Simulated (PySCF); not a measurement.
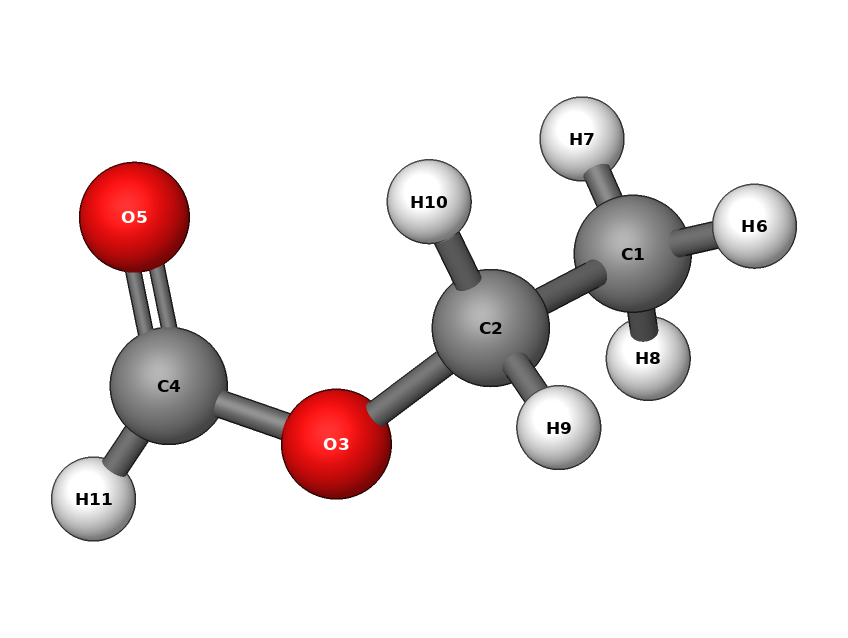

The questions are on isotropic NMR shieldings of the O atoms. Geometry: a frame of a GFN2-xTB molecular-dynamics simulation, not a minimum. Properties computed with GIAO PBE0/pcSseg-1 NMR shielding, non-relativistic, gas phase (PySCF 2.14.0).

List the isotropic NMR shieldings of the O atoms.

```
atom  σ (ppm)
  O3     84.4
  O5   −121.5
```

Timing: the PBE0/pcSseg-1 NMR shielding run behind this (11 atoms in its input) took 19 s on one thread (processor not recorded).
